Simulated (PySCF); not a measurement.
## Two runs on C5H8AlF3N2

System: C5H8AlF3N2 (Al(IMe)F3).
Method of run A: GIAO B3LYP/pcSseg-1 Al:pcSseg-2 NMR shielding, non-relativistic, gas phase (PySCF 2.14.0).

The geometry comes from this level: PBE0-D3(BJ)/def2-SVP. Text and figures count atoms from 1; the logs count them from 0 in places.

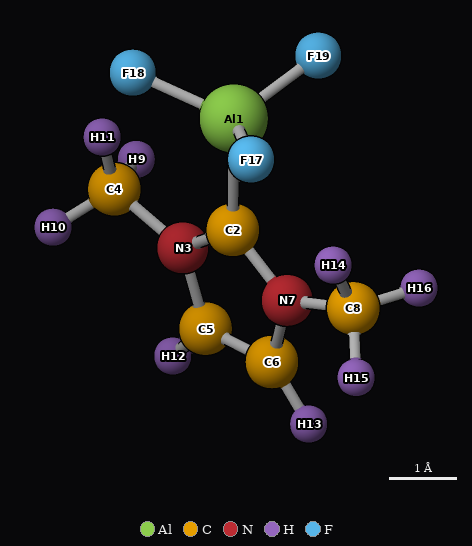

Fig. 1: The input geometry (ball-and-stick view, seen at a tilt; atoms are numbered from 1 in the order of the input). Sticks mark near contacts. Bond lengths as drawn: Al–C 2.04 Å, Al–F 1.68 to 1.69 Å, C–C 1.36 Å, C–H 1.09 to 1.10 Å and C–N 1.35 to 1.45 Å.

The input, run A:
```
{"job": {"kind": "nmr", "xc": "B3LYP", "basis": {"default": "pcSseg-1", "Al": "pcSseg-2"}, "pop": false}, "charge": 0, "multiplicity": 1}
Al     0.010344    -0.147771    -2.264905
C      0.019370     0.007403    -0.232355
N     -0.220316     1.090473     0.533233
C     -0.483281     2.419889     0.011510
C     -0.185115     0.760549     1.867442
C      0.087784    -0.571915     1.930963
N      0.211358    -1.007757     0.633555
C      0.494327    -2.373217     0.228162
H     -1.539470     2.684669     0.162927
H      0.154516     3.150943     0.526161
H     -0.248662     2.416758    -1.061354
H     -0.343962     1.492005     2.655049
H      0.210323    -1.232759     2.784633
H      0.917729    -2.346205    -0.785032
H      1.222836    -2.816080     0.919282
H     -0.427561    -2.972387     0.230926
F      1.266240    -1.237214    -2.565745
F      0.284187     1.430495    -2.800009
F     -1.493399    -0.754429    -2.689833
```

The first line tells a small driver script what to run in PySCF; the rest is the geometry in Å.

Command:
```bash
OMP_NUM_THREADS=2 python <driver script> task.json out
```

Hardware: 2 CPU threads, shared host.

Output (run A):
```
coarse grid: 17400 points
cycle   1  E = -846.7934947912  dE =  1.350e+00  |g| = 1.095e+00  |ddm| = 3.892e+00
cycle   2  E = -846.4674291381  dE =  3.261e-01  |g| = 1.873e+00  |ddm| = 1.937e+00
cycle   3  E = -846.9872531717  dE = -5.198e-01  |g| = 8.179e-02  |ddm| = 1.206e+00
cycle   4  E = -846.9882533693  dE = -1.000e-03  |g| = 5.420e-02  |ddm| = 1.292e-01
cycle   5  E = -846.9889172085  dE = -6.638e-04  |g| = 1.792e-02  |ddm| = 5.594e-02
cycle   6  E = -846.9889902339  dE = -7.303e-05  |g| = 4.065e-03  |ddm| = 1.681e-02
cycle   7  E = -846.9889944298  dE = -4.196e-06  |g| = 6.416e-04  |ddm| = 4.147e-03
final grid: 167704 points
cycle   8  E = -847.0746314429  dE = -6.680e-05  |g| = 6.176e-03  |ddm| = 2.884e-02
cycle   9  E = -847.0746276676  dE =  3.775e-06  |g| = 7.618e-03  |ddm| = 1.029e-02
cycle  10  E = -847.0746405252  dE = -1.286e-05  |g| = 1.154e-03  |ddm| = 5.740e-03
cycle  11  E = -847.0746407618  dE = -2.365e-07  |g| = 2.318e-04  |ddm| = 7.757e-04
cycle  12  E = -847.0746407706  dE = -8.802e-09  |g| = 8.137e-05  |ddm| = 1.532e-04
cycle  13  E = -847.0746407716  dE = -9.979e-10  |g| = 3.917e-05  |ddm| = 8.026e-05
cycle  14  E = -847.0746407719  dE = -3.140e-10  |g| = 9.751e-06  |ddm| = 3.156e-05
converged SCF energy = -847.0746407719

GIAO shielding tensors (ppm)
atom      isotropic    diamagn.    paramagn.     s11        s22        s33       span
  0 Al     501.585     795.167    -293.582    462.293    517.080    525.382     63.089
  1 C        2.648     256.562    -253.914    -96.381    -11.329    115.654    212.035
  2 N       45.398     337.627    -292.229    -79.131     53.799    161.526    240.658
  3 C      142.066     245.587    -103.521    121.364    123.325    181.508     60.144
  4 C       51.765     254.927    -203.162    -22.411     54.231    123.474    145.885
  5 C       51.232     254.950    -203.718    -23.409     54.574    122.532    145.940
  6 N       45.776     337.720    -291.945    -79.738     55.266    161.799    241.537
  7 C      141.796     245.751    -103.954    120.830    123.389    181.170     60.340
  8 H       27.978      28.935      -0.956     24.268     25.543     34.124      9.856
  9 H       28.094      28.814      -0.720     23.525     26.640     34.117     10.592
 10 H       25.468      29.647      -4.179     17.782     25.882     32.740     14.959
 11 H       24.595      31.397      -6.801     21.511     25.350     26.925      5.414
 12 H       24.588      31.436      -6.848     21.546     25.281     26.936      5.390
 13 H       25.694      29.751      -4.057     18.413     26.437     32.231     13.818
 14 H       28.132      28.843      -0.711     23.310     27.052     34.034     10.724
 15 H       27.860      29.073      -1.213     24.613     25.074     33.893      9.279
 16 F      358.449     470.089    -111.640    313.683    320.952    440.712    127.029
 17 F      360.045     470.154    -110.109    314.617    320.839    444.680    130.062
 18 F      353.766     470.651    -116.884    310.782    317.119    433.398    122.616
```

The input of run B differs as follows (lines with − go, lines with + come):
```diff
-"xc": "B3LYP"
+"xc": "PBE0"
-"pop": false
```

Predict how the results change.

The total energies belong to different methods, so their difference says nothing on which is more stable or more accurate. The HOMO goes from −7.81 to −8.05 eV. The LUMO goes from −0.92 to −0.71 eV. The dipole moment goes from 9.13 to 9.19 D. Of all shieldings, the largest change is that of C2, by +7.0 ppm. The functional changes from B3LYP to PBE0. The number of SCF iterations is the same.

Output (run B):
```
coarse grid: 17400 points
cycle   1  E = -846.0326012639  dE =  1.402e+00  |g| = 1.030e+00  |ddm| = 3.882e+00
cycle   2  E = -845.8199284794  dE =  2.127e-01  |g| = 1.617e+00  |ddm| = 1.726e+00
cycle   3  E = -846.2095553669  dE = -3.896e-01  |g| = 6.095e-02  |ddm| = 1.021e+00
cycle   4  E = -846.2099823728  dE = -4.270e-04  |g| = 4.722e-02  |ddm| = 1.100e-01
cycle   5  E = -846.2105041002  dE = -5.217e-04  |g| = 1.416e-02  |ddm| = 5.024e-02
cycle   6  E = -846.2105501152  dE = -4.602e-05  |g| = 2.892e-03  |ddm| = 1.289e-02
cycle   7  E = -846.2105522351  dE = -2.120e-06  |g| = 5.901e-04  |ddm| = 2.897e-03
final grid: 167704 points
cycle   8  E = -846.2867844732  dE = -7.307e-05  |g| = 7.040e-03  |ddm| = 3.158e-02
cycle   9  E = -846.2867836034  dE =  8.698e-07  |g| = 7.439e-03  |ddm| = 1.138e-02
cycle  10  E = -846.2867966615  dE = -1.306e-05  |g| = 1.175e-03  |ddm| = 5.926e-03
cycle  11  E = -846.2867969273  dE = -2.657e-07  |g| = 2.489e-04  |ddm| = 8.047e-04
cycle  12  E = -846.2867969380  dE = -1.072e-08  |g| = 7.254e-05  |ddm| = 1.676e-04
cycle  13  E = -846.2867969387  dE = -7.483e-10  |g| = 4.309e-05  |ddm| = 8.163e-05
cycle  14  E = -846.2867969391  dE = -4.086e-10  |g| = 6.344e-06  |ddm| = 3.389e-05
converged SCF energy = -846.2867969391

GIAO shielding tensors (ppm)
atom      isotropic    diamagn.    paramagn.     s11        s22        s33       span
  0 Al     506.888     794.905    -288.017    468.146    522.085    530.434     62.288
  1 C        9.669     256.486    -246.817    -87.262     -4.580    120.848    208.110
  2 N       52.130     338.558    -286.428    -71.493     60.408    167.475    238.968
  3 C      147.410     246.120     -98.710    127.208    128.639    186.382     59.174
  4 C       57.354     255.160    -197.805    -15.805     58.919    128.949    144.754
  5 C       56.835     255.163    -198.328    -16.761     59.232    128.034    144.796
  6 N       52.464     338.649    -286.184    -72.204     61.814    167.784    239.988
  7 C      147.154     246.307     -99.153    126.671    128.700    186.092     59.421
  8 H       27.848      28.789      -0.941     24.027     25.312     34.205     10.177
  9 H       27.954      28.724      -0.769     23.253     26.410     34.200     10.948
 10 H       25.335      29.361      -4.026     17.505     25.706     32.794     15.289
 11 H       24.387      31.157      -6.770     21.149     25.270     26.742      5.593
 12 H       24.380      31.190      -6.810     21.186     25.199     26.757      5.570
 13 H       25.562      29.471      -3.909     18.141     26.262     32.284     14.143
 14 H       27.986      28.766      -0.780     23.027     26.813     34.117     11.090
 15 H       27.732      28.898      -1.166     24.408     24.817     33.971      9.563
 16 F      361.074     469.350    -108.276    318.461    324.320    440.440    121.979
 17 F      362.662     469.422    -106.760    318.248    325.702    444.037    125.789
 18 F      357.185     469.893    -112.707    315.511    321.844    434.201    118.691
```

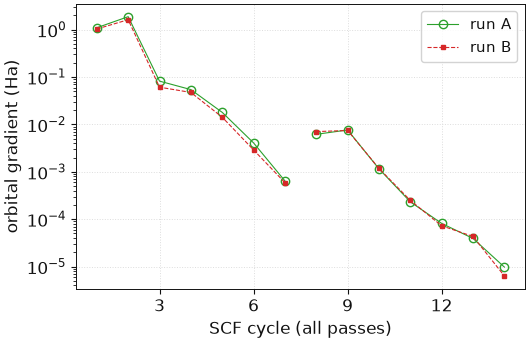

Fig. 2: Convergence of the two runs: orbital gradient against the SCF cycle. A break in a curve parts two SCF passes (coarse and final grid). Run A takes 14 cycles in all, and run B takes 14.

The two runs side by side:

| quantity | run A | run B |
| --- | --- | --- |
| outcome | converged | converged |
| total energy (hartree) | −847.074641 | −846.286797 |
| HOMO (eV) | −7.81 | −8.05 |
| LUMO (eV) | −0.92 | −0.71 |
| dipole moment (D) | 9.13 | 9.19 |
| shielding of C2 (ppm) | 2.6 | 9.7 |
| shielding of N3 (ppm) | 45.4 | 52.1 |
| shielding of C4 (ppm) | 142.1 | 147.4 |
| shielding of C5 (ppm) | 51.8 | 57.4 |
| shielding of C6 (ppm) | 51.2 | 56.8 |
| shielding of N7 (ppm) | 45.8 | 52.5 |
| shielding of C8 (ppm) | 141.8 | 147.2 |
| SCF iterations | 14 | 14 |
| basis functions | 253 | 253 |
| wall time (shared host) | 34 s | 44 s |

Hardware for the timed runs behind this: 2 threads of Intel Xeon 6975P-C. The machines were shared with other jobs.
